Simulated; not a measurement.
# Molecular dynamics, with input and output: CH7NSi (part 1 of 5)

CH7NSi, computed with RKS BLYP/def2-mTZVP.

It belongs to a series of runs on one base structure; here: dynamics from the start.

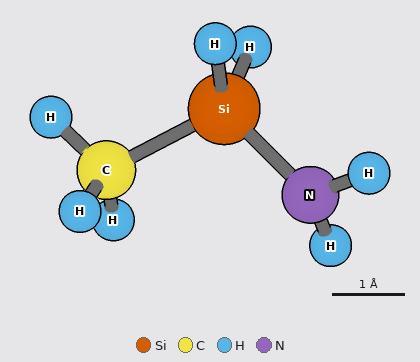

**Figure 1.** The structure as given in the input (ball-and-stick view, seen at a tilt).

**Input**
```yaml
crystal:
  periodic: [false, false, false]
  atoms:
    - { symbol: Si, position_ang: [-0.075087, -0.039609, 0.005103] }
    - { symbol: C, position_ang: [0.025751, -0.005668, 1.892969] }
    - { symbol: H, position_ang: [-0.964907, -0.131637, 2.353604] }
    - { symbol: H, position_ang: [0.674186, -0.807129, 2.27066] }
    - { symbol: H, position_ang: [0.427757, 0.954681, 2.246634] }
    - { symbol: H, position_ang: [1.275893, 0.085249, -0.618574] }
    - { symbol: H, position_ang: [-0.876821, 1.154762, -0.432439] }
    - { symbol: "N", position_ang: [-0.701906, -1.587881, -0.527832] }
    - { symbol: H, position_ang: [-1.643272, -1.870581, -0.254599] }
    - { symbol: H, position_ang: [-0.523794, -1.881686, -1.487826] }
basis:
  gaussian: { orbitals: def2-mTZVP }
hamiltonian:
  xc: blyp
md:
  timestep: 0.5
  n_steps: 166
  ensemble: nvt_langevin
  temperature: 300.0
  initial_velocities: maxwell_boltzmann
  seed: 818936
  friction: 0.02
```

Launched with:
```bash
dft run input.yaml --threads 2 --pin off --max-ram 3072MiB --backend cpu --events-out ev --progress --plain --runs-dir out
```

**Output**
```
Engine: dft, aarch64-unknown-linux-gnu
Functional definition: BLYP
  parameter beta = 0.0042
  parameter a = 0.04918
  parameter b = 0.132
  parameter c = 0.2533
  parameter d = 0.349
  exchange = b88_x(beta = beta)
  correlation = lyp_c(a = a, b = b, c = c, d = d)
844 factors; their error is unknown
mean field evaluation 1: about -10501.2410 eV, gradient 9.4e1 eV
mean field evaluation 2: about -10454.4685 eV, gradient 1.5e2 eV
mean field evaluation 4: about -10518.2384 eV, gradient 1.8e1 eV
mean field evaluation 8: about -10518.9589 eV, gradient 1.3e-1 eV
mean field evaluation 16: about -10518.9208 eV, gradient 9.1e-5 eV
mean field -10518.92084736 eV, -386.5632111598 hartree, gradient 1.6e-5 eV, S^2 0.000000; 0 other end points of the search recorded, 0 dependent functions left out
the calculation of the forces begins
reference -10518.92119964 eV, -386.5632241059 hartree; 17, 17 occupied and 64, 64 virtual orbitals, 844 factors
md step     0: t =     0.00 fs  T =   270.0 K  F+E_penalty+E_count = -10518.92084736 eV  E_kin = 0.349002 eV  (27 SCF iters)
these checks for a lower state are left out or cut short: starts, cluster_reference, orbital_swaps, neighbouring_geometries, increment
844 factors; their error is unknown
mean field -10518.91065700 eV, -386.5628366709 hartree, gradient 2.0e-5 eV, S^2 0.000000; 0 other end points of the search recorded, 0 dependent functions left out
the calculation of the forces begins
reference -10518.91100933 eV, -386.5628496190 hartree; 17, 17 occupied and 64, 64 virtual orbitals, 844 factors
md step     1: t =     0.50 fs  T =   270.6 K  F+E_penalty+E_count = -10518.91065700 eV  E_kin = 0.349828 eV  (29 SCF iters)
[... from here on the SCF iterations and repeated set-up lines of each step are left out, up to the last step ...]
md step     2: t =     1.00 fs  T =   259.0 K  F+E_penalty+E_count = -10518.88126922 eV  E_kin = 0.334749 eV  (29 SCF iters)
md step     3: t =     1.50 fs  T =   225.7 K  F+E_penalty+E_count = -10518.84006294 eV  E_kin = 0.291762 eV  (30 SCF iters)
md step     4: t =     2.00 fs  T =   188.7 K  F+E_penalty+E_count = -10518.79788461 eV  E_kin = 0.243881 eV  (30 SCF iters)
md step     5: t =     2.50 fs  T =   175.3 K  F+E_penalty+E_count = -10518.76378511 eV  E_kin = 0.226629 eV  (30 SCF iters)
md step     6: t =     3.00 fs  T =   168.0 K  F+E_penalty+E_count = -10518.74306186 eV  E_kin = 0.217178 eV  (29 SCF iters)
md step     7: t =     3.50 fs  T =   176.2 K  F+E_penalty+E_count = -10518.73785263 eV  E_kin = 0.227817 eV  (30 SCF iters)
md step     8: t =     4.00 fs  T =   194.8 K  F+E_penalty+E_count = -10518.74506130 eV  E_kin = 0.251820 eV  (30 SCF iters)
md step     9: t =     4.50 fs  T =   193.7 K  F+E_penalty+E_count = -10518.75203592 eV  E_kin = 0.250358 eV  (29 SCF iters)
md step    10: t =     5.00 fs  T =   201.1 K  F+E_penalty+E_count = -10518.75275533 eV  E_kin = 0.259956 eV  (29 SCF iters)
md step    11: t =     5.50 fs  T =   186.7 K  F+E_penalty+E_count = -10518.74363856 eV  E_kin = 0.241351 eV  (29 SCF iters)
md step    12: t =     6.00 fs  T =   179.1 K  F+E_penalty+E_count = -10518.72372234 eV  E_kin = 0.231462 eV  (29 SCF iters)
md step    13: t =     6.50 fs  T =   172.8 K  F+E_penalty+E_count = -10518.69565928 eV  E_kin = 0.223361 eV  (29 SCF iters)
md step    14: t =     7.00 fs  T =   148.8 K  F+E_penalty+E_count = -10518.67150293 eV  E_kin = 0.192353 eV  (30 SCF iters)
md step    15: t =     7.50 fs  T =   157.3 K  F+E_penalty+E_count = -10518.66467405 eV  E_kin = 0.203276 eV  (30 SCF iters)
md step    16: t =     8.00 fs  T =   188.3 K  F+E_penalty+E_count = -10518.67784901 eV  E_kin = 0.243358 eV  (30 SCF iters)
md step    17: t =     8.50 fs  T =   219.4 K  F+E_penalty+E_count = -10518.71151620 eV  E_kin = 0.283535 eV  (30 SCF iters)
md step    18: t =     9.00 fs  T =   239.4 K  F+E_penalty+E_count = -10518.75479549 eV  E_kin = 0.309391 eV  (28 SCF iters)
md step    19: t =     9.50 fs  T =   298.1 K  F+E_penalty+E_count = -10518.79324312 eV  E_kin = 0.385354 eV  (29 SCF iters)
md step    20: t =    10.00 fs  T =   326.9 K  F+E_penalty+E_count = -10518.81496807 eV  E_kin = 0.422487 eV  (29 SCF iters)
md step    21: t =    10.50 fs  T =   327.6 K  F+E_penalty+E_count = -10518.80992110 eV  E_kin = 0.423520 eV  (29 SCF iters)
md step    22: t =    11.00 fs  T =   305.5 K  F+E_penalty+E_count = -10518.77830113 eV  E_kin = 0.394897 eV  (29 SCF iters)
md step    23: t =    11.50 fs  T =   260.2 K  F+E_penalty+E_count = -10518.73237075 eV  E_kin = 0.336355 eV  (29 SCF iters)
md step    24: t =    12.00 fs  T =   256.6 K  F+E_penalty+E_count = -10518.69376329 eV  E_kin = 0.331630 eV  (30 SCF iters)
md step    25: t =    12.50 fs  T =   237.6 K  F+E_penalty+E_count = -10518.67477945 eV  E_kin = 0.307120 eV  (30 SCF iters)
md step    26: t =    13.00 fs  T =   253.7 K  F+E_penalty+E_count = -10518.67840903 eV  E_kin = 0.327884 eV  (30 SCF iters)
md step    27: t =    13.50 fs  T =   260.5 K  F+E_penalty+E_count = -10518.70114933 eV  E_kin = 0.336769 eV  (30 SCF iters)
md step    28: t =    14.00 fs  T =   288.3 K  F+E_penalty+E_count = -10518.72984167 eV  E_kin = 0.372594 eV  (29 SCF iters)
md step    29: t =    14.50 fs  T =   296.9 K  F+E_penalty+E_count = -10518.74981584 eV  E_kin = 0.383766 eV  (29 SCF iters)
md step    30: t =    15.00 fs  T =   285.0 K  F+E_penalty+E_count = -10518.74997042 eV  E_kin = 0.368394 eV  (29 SCF iters)
md step    31: t =    15.50 fs  T =   271.2 K  F+E_penalty+E_count = -10518.72733573 eV  E_kin = 0.350551 eV  (29 SCF iters)
md step    32: t =    16.00 fs  T =   246.2 K  F+E_penalty+E_count = -10518.68780474 eV  E_kin = 0.318230 eV  (29 SCF iters)
md step    33: t =    16.50 fs  T =   220.2 K  F+E_penalty+E_count = -10518.64269502 eV  E_kin = 0.284671 eV  (29 SCF iters)
md step    34: t =    17.00 fs  T =   189.1 K  F+E_penalty+E_count = -10518.60978153 eV  E_kin = 0.244413 eV  (30 SCF iters)
md step    35: t =    17.50 fs  T =   195.3 K  F+E_penalty+E_count = -10518.60280948 eV  E_kin = 0.252472 eV  (30 SCF iters)
md step    36: t =    18.00 fs  T =   228.6 K  F+E_penalty+E_count = -10518.61956009 eV  E_kin = 0.295491 eV  (30 SCF iters)
md step    37: t =    18.50 fs  T =   246.5 K  F+E_penalty+E_count = -10518.65007837 eV  E_kin = 0.318660 eV  (29 SCF iters)
md step    38: t =    19.00 fs  T =   306.6 K  F+E_penalty+E_count = -10518.68527459 eV  E_kin = 0.396375 eV  (28 SCF iters)
md step    39: t =    19.50 fs  T =   344.1 K  F+E_penalty+E_count = -10518.71317082 eV  E_kin = 0.444844 eV  (29 SCF iters)
md step    40: t =    20.00 fs  T =   368.0 K  F+E_penalty+E_count = -10518.72212666 eV  E_kin = 0.475713 eV  (29 SCF iters)
md step    41: t =    20.50 fs  T =   367.5 K  F+E_penalty+E_count = -10518.70654164 eV  E_kin = 0.475014 eV  (29 SCF iters)
md step    42: t =    21.00 fs  T =   357.3 K  F+E_penalty+E_count = -10518.67378378 eV  E_kin = 0.461830 eV  (29 SCF iters)
md step    43: t =    21.50 fs  T =   334.0 K  F+E_penalty+E_count = -10518.64803072 eV  E_kin = 0.431731 eV  (29 SCF iters)
md step    44: t =    22.00 fs  T =   350.6 K  F+E_penalty+E_count = -10518.64646863 eV  E_kin = 0.453138 eV  (29 SCF iters)
md step    45: t =    22.50 fs  T =   370.0 K  F+E_penalty+E_count = -10518.67369817 eV  E_kin = 0.478262 eV  (29 SCF iters)
md step    46: t =    23.00 fs  T =   386.4 K  F+E_penalty+E_count = -10518.71445676 eV  E_kin = 0.499452 eV  (29 SCF iters)
md step    47: t =    23.50 fs  T =   387.2 K  F+E_penalty+E_count = -10518.74400357 eV  E_kin = 0.500540 eV  (29 SCF iters)
md step    48: t =    24.00 fs  T =   392.3 K  F+E_penalty+E_count = -10518.74927623 eV  E_kin = 0.507024 eV  (29 SCF iters)
md step    49: t =    24.50 fs  T =   370.9 K  F+E_penalty+E_count = -10518.72869707 eV  E_kin = 0.479457 eV  (29 SCF iters)
md step    50: t =    25.00 fs  T =   356.3 K  F+E_penalty+E_count = -10518.69202904 eV  E_kin = 0.460558 eV  (29 SCF iters)
md step    51: t =    25.50 fs  T =   322.8 K  F+E_penalty+E_count = -10518.64609153 eV  E_kin = 0.417314 eV  (29 SCF iters)
md step    52: t =    26.00 fs  T =   291.0 K  F+E_penalty+E_count = -10518.59815957 eV  E_kin = 0.376132 eV  (29 SCF iters)
md step    53: t =    26.50 fs  T =   245.4 K  F+E_penalty+E_count = -10518.55839223 eV  E_kin = 0.317173 eV  (30 SCF iters)
md step    54: t =    27.00 fs  T =   224.2 K  F+E_penalty+E_count = -10518.53895792 eV  E_kin = 0.289799 eV  (30 SCF iters)
md step    55: t =    27.50 fs  T =   210.4 K  F+E_penalty+E_count = -10518.53984992 eV  E_kin = 0.271999 eV  (30 SCF iters)
md step    56: t =    28.00 fs  T =   221.4 K  F+E_penalty+E_count = -10518.55427232 eV  E_kin = 0.286210 eV  (30 SCF iters)
md step    57: t =    28.50 fs  T =   232.4 K  F+E_penalty+E_count = -10518.57458742 eV  E_kin = 0.300428 eV  (29 SCF iters)
md step    58: t =    29.00 fs  T =   242.3 K  F+E_penalty+E_count = -10518.58477351 eV  E_kin = 0.313225 eV  (28 SCF iters)
md step    59: t =    29.50 fs  T =   263.6 K  F+E_penalty+E_count = -10518.57812926 eV  E_kin = 0.340791 eV  (29 SCF iters)
md step    60: t =    30.00 fs  T =   243.0 K  F+E_penalty+E_count = -10518.55499080 eV  E_kin = 0.314106 eV  (30 SCF iters)
md step    61: t =    30.50 fs  T =   235.7 K  F+E_penalty+E_count = -10518.51770426 eV  E_kin = 0.304678 eV  (30 SCF iters)
md step    62: t =    31.00 fs  T =   213.0 K  F+E_penalty+E_count = -10518.47774556 eV  E_kin = 0.275330 eV  (29 SCF iters)
md step    63: t =    31.50 fs  T =   196.3 K  F+E_penalty+E_count = -10518.45866870 eV  E_kin = 0.253802 eV  (30 SCF iters)
md step    64: t =    32.00 fs  T =   212.6 K  F+E_penalty+E_count = -10518.47967109 eV  E_kin = 0.274795 eV  (30 SCF iters)
md step    65: t =    32.50 fs  T =   275.7 K  F+E_penalty+E_count = -10518.54483542 eV  E_kin = 0.356399 eV  (29 SCF iters)
md step    66: t =    33.00 fs  T =   318.1 K  F+E_penalty+E_count = -10518.63111523 eV  E_kin = 0.411224 eV  (29 SCF iters)
md step    67: t =    33.50 fs  T =   374.2 K  F+E_penalty+E_count = -10518.70757815 eV  E_kin = 0.483703 eV  (28 SCF iters)
md step    68: t =    34.00 fs  T =   379.5 K  F+E_penalty+E_count = -10518.75192297 eV  E_kin = 0.490525 eV  (29 SCF iters)
md step    69: t =    34.50 fs  T =   382.4 K  F+E_penalty+E_count = -10518.75909774 eV  E_kin = 0.494326 eV  (28 SCF iters)
md step    70: t =    35.00 fs  T =   341.5 K  F+E_penalty+E_count = -10518.73577854 eV  E_kin = 0.441459 eV  (29 SCF iters)
md step    71: t =    35.50 fs  T =   304.0 K  F+E_penalty+E_count = -10518.69107283 eV  E_kin = 0.392970 eV  (29 SCF iters)
md step    72: t =    36.00 fs  T =   272.1 K  F+E_penalty+E_count = -10518.63990803 eV  E_kin = 0.351668 eV  (29 SCF iters)
md step    73: t =    36.50 fs  T =   244.8 K  F+E_penalty+E_count = -10518.60355569 eV  E_kin = 0.316424 eV  (29 SCF iters)
md step    74: t =    37.00 fs  T =   224.6 K  F+E_penalty+E_count = -10518.59184230 eV  E_kin = 0.290322 eV  (30 SCF iters)
md step    75: t =    37.50 fs  T =   243.0 K  F+E_penalty+E_count = -10518.61042026 eV  E_kin = 0.314053 eV  (30 SCF iters)
md step    76: t =    38.00 fs  T =   286.4 K  F+E_penalty+E_count = -10518.65690477 eV  E_kin = 0.370248 eV  (30 SCF iters)
md step    77: t =    38.50 fs  T =   312.4 K  F+E_penalty+E_count = -10518.71123783 eV  E_kin = 0.403844 eV  (29 SCF iters)
md step    78: t =    39.00 fs  T =   316.3 K  F+E_penalty+E_count = -10518.74130761 eV  E_kin = 0.408789 eV  (28 SCF iters)
md step    79: t =    39.50 fs  T =   326.8 K  F+E_penalty+E_count = -10518.72909064 eV  E_kin = 0.422482 eV  (29 SCF iters)
md step    80: t =    40.00 fs  T =   267.7 K  F+E_penalty+E_count = -10518.67587288 eV  E_kin = 0.345983 eV  (29 SCF iters)
md step    81: t =    40.50 fs  T =   217.8 K  F+E_penalty+E_count = -10518.60045365 eV  E_kin = 0.281470 eV  (29 SCF iters)
md step    82: t =    41.00 fs  T =   175.7 K  F+E_penalty+E_count = -10518.53044748 eV  E_kin = 0.227071 eV  (30 SCF iters)
md step    83: t =    41.50 fs  T =   145.1 K  F+E_penalty+E_count = -10518.49387544 eV  E_kin = 0.187612 eV  (30 SCF iters)
md step    84: t =    42.00 fs  T =   165.5 K  F+E_penalty+E_count = -10518.50529067 eV  E_kin = 0.213975 eV  (30 SCF iters)
md step    85: t =    42.50 fs  T =   210.6 K  F+E_penalty+E_count = -10518.56246800 eV  E_kin = 0.272199 eV  (29 SCF iters)
md step    86: t =    43.00 fs  T =   277.1 K  F+E_penalty+E_count = -10518.63874416 eV  E_kin = 0.358198 eV  (29 SCF iters)
md step    87: t =    43.50 fs  T =   367.7 K  F+E_penalty+E_count = -10518.70358572 eV  E_kin = 0.475252 eV  (29 SCF iters)
md step    88: t =    44.00 fs  T =   384.2 K  F+E_penalty+E_count = -10518.73154741 eV  E_kin = 0.496602 eV  (29 SCF iters)
md step    89: t =    44.50 fs  T =   333.5 K  F+E_penalty+E_count = -10518.71636579 eV  E_kin = 0.431079 eV  (29 SCF iters)
md step    90: t =    45.00 fs  T =   303.3 K  F+E_penalty+E_count = -10518.67002768 eV  E_kin = 0.392024 eV  (29 SCF iters)
md step    91: t =    45.50 fs  T =   247.0 K  F+E_penalty+E_count = -10518.60973915 eV  E_kin = 0.319234 eV  (29 SCF iters)
md step    92: t =    46.00 fs  T =   195.9 K  F+E_penalty+E_count = -10518.55887951 eV  E_kin = 0.253195 eV  (29 SCF iters)
md step    93: t =    46.50 fs  T =   178.6 K  F+E_penalty+E_count = -10518.53917182 eV  E_kin = 0.230915 eV  (30 SCF iters)
md step    94: t =    47.00 fs  T =   188.8 K  F+E_penalty+E_count = -10518.55990806 eV  E_kin = 0.244074 eV  (30 SCF iters)
md step    95: t =    47.50 fs  T =   210.2 K  F+E_penalty+E_count = -10518.61764712 eV  E_kin = 0.271748 eV  (30 SCF iters)
md step    96: t =    48.00 fs  T =   272.6 K  F+E_penalty+E_count = -10518.69438561 eV  E_kin = 0.352342 eV  (29 SCF iters)
md step    97: t =    48.50 fs  T =   302.3 K  F+E_penalty+E_count = -10518.75579950 eV  E_kin = 0.390813 eV  (29 SCF iters)
md step    98: t =    49.00 fs  T =   315.2 K  F+E_penalty+E_count = -10518.77372251 eV  E_kin = 0.407424 eV  (28 SCF iters)
md step    99: t =    49.50 fs  T =   275.7 K  F+E_penalty+E_count = -10518.73861679 eV  E_kin = 0.356328 eV  (29 SCF iters)
md step   100: t =    50.00 fs  T =   222.7 K  F+E_penalty+E_count = -10518.66403617 eV  E_kin = 0.287893 eV  (29 SCF iters)
md step   101: t =    50.50 fs  T =   161.1 K  F+E_penalty+E_count = -10518.58475397 eV  E_kin = 0.208252 eV  (28 SCF iters)
md step   102: t =    51.00 fs  T =   142.8 K  F+E_penalty+E_count = -10518.53447158 eV  E_kin = 0.184615 eV  (30 SCF iters)
md step   103: t =    51.50 fs  T =   124.1 K  F+E_penalty+E_count = -10518.52139976 eV  E_kin = 0.160471 eV  (30 SCF iters)
md step   104: t =    52.00 fs  T =   146.9 K  F+E_penalty+E_count = -10518.54389965 eV  E_kin = 0.189925 eV  (30 SCF iters)
md step   105: t =    52.50 fs  T =   189.2 K  F+E_penalty+E_count = -10518.58389554 eV  E_kin = 0.244522 eV  (29 SCF iters)
md step   106: t =    53.00 fs  T =   209.3 K  F+E_penalty+E_count = -10518.61295720 eV  E_kin = 0.270586 eV  (28 SCF iters)
md step   107: t =    53.50 fs  T =   219.2 K  F+E_penalty+E_count = -10518.61898865 eV  E_kin = 0.283393 eV  (29 SCF iters)
md step   108: t =    54.00 fs  T =   190.1 K  F+E_penalty+E_count = -10518.60235637 eV  E_kin = 0.245685 eV  (29 SCF iters)
md step   109: t =    54.50 fs  T =   192.6 K  F+E_penalty+E_count = -10518.57367845 eV  E_kin = 0.248954 eV  (29 SCF iters)
md step   110: t =    55.00 fs  T =   159.5 K  F+E_penalty+E_count = -10518.54117977 eV  E_kin = 0.206158 eV  (29 SCF iters)
md step   111: t =    55.50 fs  T =   134.2 K  F+E_penalty+E_count = -10518.51539417 eV  E_kin = 0.173449 eV  (30 SCF iters)
md step   112: t =    56.00 fs  T =   142.6 K  F+E_penalty+E_count = -10518.50540465 eV  E_kin = 0.184351 eV  (30 SCF iters)
md step   113: t =    56.50 fs  T =   151.2 K  F+E_penalty+E_count = -10518.51384387 eV  E_kin = 0.195397 eV  (29 SCF iters)
md step   114: t =    57.00 fs  T =   170.6 K  F+E_penalty+E_count = -10518.53919902 eV  E_kin = 0.220581 eV  (29 SCF iters)
md step   115: t =    57.50 fs  T =   197.5 K  F+E_penalty+E_count = -10518.57854499 eV  E_kin = 0.255344 eV  (29 SCF iters)
md step   116: t =    58.00 fs  T =   244.2 K  F+E_penalty+E_count = -10518.62418802 eV  E_kin = 0.315604 eV  (29 SCF iters)
md step   117: t =    58.50 fs  T =   297.0 K  F+E_penalty+E_count = -10518.66003055 eV  E_kin = 0.383938 eV  (29 SCF iters)
md step   118: t =    59.00 fs  T =   319.0 K  F+E_penalty+E_count = -10518.67295605 eV  E_kin = 0.412372 eV  (46 SCF iters)
md step   119: t =    59.50 fs  T =   333.2 K  F+E_penalty+E_count = -10518.65824730 eV  E_kin = 0.430679 eV  (29 SCF iters)
md step   120: t =    60.00 fs  T =   318.5 K  F+E_penalty+E_count = -10518.62777788 eV  E_kin = 0.411755 eV  (28 SCF iters)
md step   121: t =    60.50 fs  T =   321.5 K  F+E_penalty+E_count = -10518.60470467 eV  E_kin = 0.415592 eV  (29 SCF iters)
md step   122: t =    61.00 fs  T =   316.4 K  F+E_penalty+E_count = -10518.60344074 eV  E_kin = 0.409006 eV  (30 SCF iters)
md step   123: t =    61.50 fs  T =   344.0 K  F+E_penalty+E_count = -10518.62362587 eV  E_kin = 0.444640 eV  (30 SCF iters)
md step   124: t =    62.00 fs  T =   347.4 K  F+E_penalty+E_count = -10518.64148701 eV  E_kin = 0.449072 eV  (29 SCF iters)
md step   125: t =    62.50 fs  T =   329.4 K  F+E_penalty+E_count = -10518.63773125 eV  E_kin = 0.425803 eV  (29 SCF iters)
md step   126: t =    63.00 fs  T =   323.4 K  F+E_penalty+E_count = -10518.61409599 eV  E_kin = 0.418086 eV  (29 SCF iters)
md step   127: t =    63.50 fs  T =   288.2 K  F+E_penalty+E_count = -10518.57728131 eV  E_kin = 0.372526 eV  (29 SCF iters)
md step   128: t =    64.00 fs  T =   264.5 K  F+E_penalty+E_count = -10518.53455274 eV  E_kin = 0.341877 eV  (28 SCF iters)
md step   129: t =    64.50 fs  T =   258.2 K  F+E_penalty+E_count = -10518.49239494 eV  E_kin = 0.333753 eV  (29 SCF iters)
md step   130: t =    65.00 fs  T =   236.5 K  F+E_penalty+E_count = -10518.46232044 eV  E_kin = 0.305660 eV  (29 SCF iters)
md step   131: t =    65.50 fs  T =   223.2 K  F+E_penalty+E_count = -10518.45557742 eV  E_kin = 0.288531 eV  (29 SCF iters)
md step   132: t =    66.00 fs  T =   238.1 K  F+E_penalty+E_count = -10518.47514134 eV  E_kin = 0.307804 eV  (29 SCF iters)
md step   133: t =    66.50 fs  T =   265.0 K  F+E_penalty+E_count = -10518.51090871 eV  E_kin = 0.342558 eV  (29 SCF iters)
md step   134: t =    67.00 fs  T =   310.0 K  F+E_penalty+E_count = -10518.55014585 eV  E_kin = 0.400749 eV  (29 SCF iters)
md step   135: t =    67.50 fs  T =   317.5 K  F+E_penalty+E_count = -10518.58008118 eV  E_kin = 0.410433 eV  (29 SCF iters)
md step   136: t =    68.00 fs  T =   320.2 K  F+E_penalty+E_count = -10518.59068764 eV  E_kin = 0.413933 eV  (29 SCF iters)
md step   137: t =    68.50 fs  T =   311.6 K  F+E_penalty+E_count = -10518.57820010 eV  E_kin = 0.402836 eV  (29 SCF iters)
md step   138: t =    69.00 fs  T =   298.3 K  F+E_penalty+E_count = -10518.54911633 eV  E_kin = 0.385560 eV  (29 SCF iters)
md step   139: t =    69.50 fs  T =   283.3 K  F+E_penalty+E_count = -10518.52273784 eV  E_kin = 0.366162 eV  (29 SCF iters)
md step   140: t =    70.00 fs  T =   273.1 K  F+E_penalty+E_count = -10518.51447516 eV  E_kin = 0.353057 eV  (29 SCF iters)
md step   141: t =    70.50 fs  T =   278.0 K  F+E_penalty+E_count = -10518.53785017 eV  E_kin = 0.359356 eV  (29 SCF iters)
md step   142: t =    71.00 fs  T =   325.8 K  F+E_penalty+E_count = -10518.59307858 eV  E_kin = 0.421118 eV  (29 SCF iters)
md step   143: t =    71.50 fs  T =   374.2 K  F+E_penalty+E_count = -10518.65173791 eV  E_kin = 0.483692 eV  (29 SCF iters)
md step   144: t =    72.00 fs  T =   376.5 K  F+E_penalty+E_count = -10518.68721979 eV  E_kin = 0.486631 eV  (29 SCF iters)
md step   145: t =    72.50 fs  T =   377.9 K  F+E_penalty+E_count = -10518.68746595 eV  E_kin = 0.488515 eV  (29 SCF iters)
md step   146: t =    73.00 fs  T =   333.3 K  F+E_penalty+E_count = -10518.65612108 eV  E_kin = 0.430823 eV  (29 SCF iters)
md step   147: t =    73.50 fs  T =   301.9 K  F+E_penalty+E_count = -10518.60824433 eV  E_kin = 0.390192 eV  (29 SCF iters)
md step   148: t =    74.00 fs  T =   265.3 K  F+E_penalty+E_count = -10518.55846952 eV  E_kin = 0.342942 eV  (29 SCF iters)
md step   149: t =    74.50 fs  T =   253.5 K  F+E_penalty+E_count = -10518.52133377 eV  E_kin = 0.327628 eV  (30 SCF iters)
md step   150: t =    75.00 fs  T =   255.2 K  F+E_penalty+E_count = -10518.51440129 eV  E_kin = 0.329861 eV  (28 SCF iters)
md step   151: t =    75.50 fs  T =   282.4 K  F+E_penalty+E_count = -10518.53923141 eV  E_kin = 0.364994 eV  (30 SCF iters)
md step   152: t =    76.00 fs  T =   318.3 K  F+E_penalty+E_count = -10518.58837562 eV  E_kin = 0.411438 eV  (30 SCF iters)
```

Timing: a run of the BLYP/def2-mTZVP dynamics calculation behind this (10 atoms in its input) took 2.6 min of wall time on 2 threads of Arm Neoverse V2, with a peak memory of 0.14 GiB. The host was shared, so the time is rough. The program was a development build.
